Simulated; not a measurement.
**CH$_{4}$CuNO: density, localisation and related maps**

```xyz
8

C     1.9084   -1.2055    0.5805
Cu    0.6496   -1.1451   -1.7740
N     0.9193   -0.4265    1.0302
O     1.9751   -1.6218   -0.5924
H    -0.4488   -0.7250   -2.6760
H     0.2058   -0.1880    0.3372
H     0.8717   -0.0920    1.9831
H     2.6842   -1.4738    1.3045
```

Geometry: B3LYP/6-31G*.

Computed with isolated molecule in a Gaussian basis; Kohn-Sham density functional theory, functional PBE0.

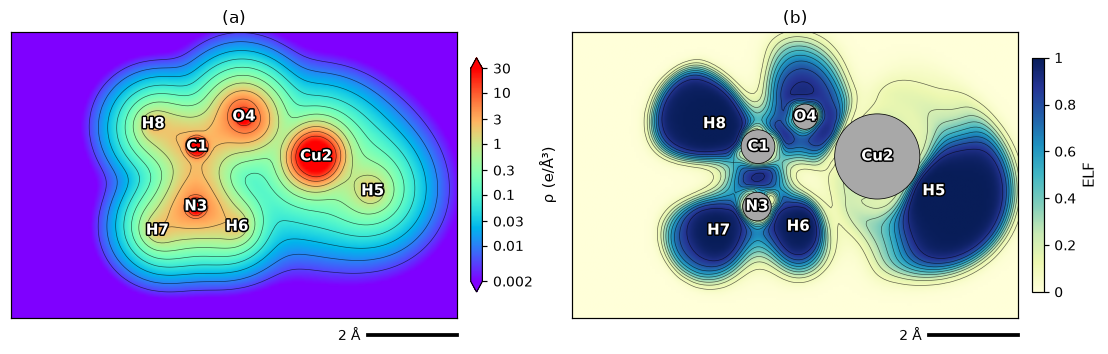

Figure 1. (a) total electron density; (b) electron localisation function on the molecular plane. Grey discs cover the atomic cores in the ELF map.

Read the bonding off the picture.

Answer.
- Atoms in the plane: C, Cu, N, O and H.
- C–O (1.25 Å): the density is about 3.1 e/Å³ at the midpoint; the ELF peaks at about 0.85 between the atoms: a short, strongly polar bond.
- C–N (1.34 Å): ρ is about 2.5 e/Å³ halfway; the ELF peaks at about 0.90 between the atoms; a covalent bond.
- Cu–O (1.84 Å): ρ is about 0.74 e/Å³ halfway; the ELF peaks at about 0.90 in the valence shell of O, 0.6 Å from its nucleus, and is about 0.15 at the midpoint.
- N–H (1.01 Å): ρ is about 2.9 e/Å³ halfway; the ELF climbs to about 1 towards the hydrogen, as it does in any bond to H (an ordinary covalent bond to hydrogen).
- C–H (1.09 Å): ρ at the midpoint is about 2.1 e/Å³; the ELF climbs to about 1 towards the hydrogen; a covalent bond by its length.

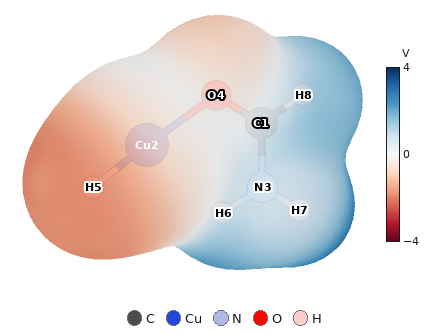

Figure 2. The electrostatic potential painted on the density surface at 0.002 e/bohr³, seen at a tilt; the colour scale runs from red (negative) to blue (positive).

Where is the surface potential most negative and most positive?

Answer. The most negative region (about −1.9 V) lies over H5, the most positive (about +3.3 V) over H7.

What dipole moment does the calculation give?

Answer. Its dipole moment is 7.13 D.

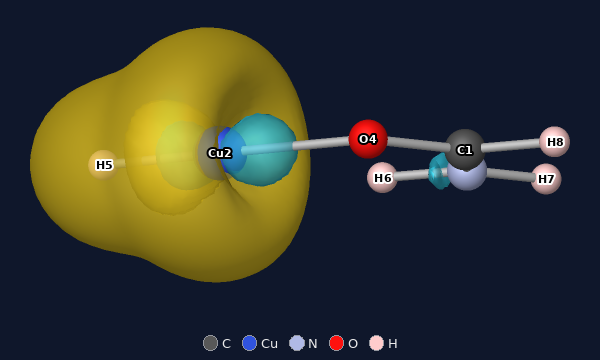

Figure 3. The HOMO at ±0.15 Å⁻³ᐟ² (yellow and cyan are the two phases), seen from one side.

Describe this orbital and give its energy.

Answer. Its weight (Hirshfeld) is mainly on Cu2 (about 75 %) and H5 (about 20 %). Its energy is −5.84 eV.

Cost: the run behind this (8 atoms in its input) took 5.7 s on 2 threads of Arm Neoverse V2. Command: `dft run input.yaml --threads 2 --pin off --max-ram 4350MiB --events-out events.jsonl --progress --plain --runs-dir runs`. The host was shared, so the time is rough. The program was a development build.
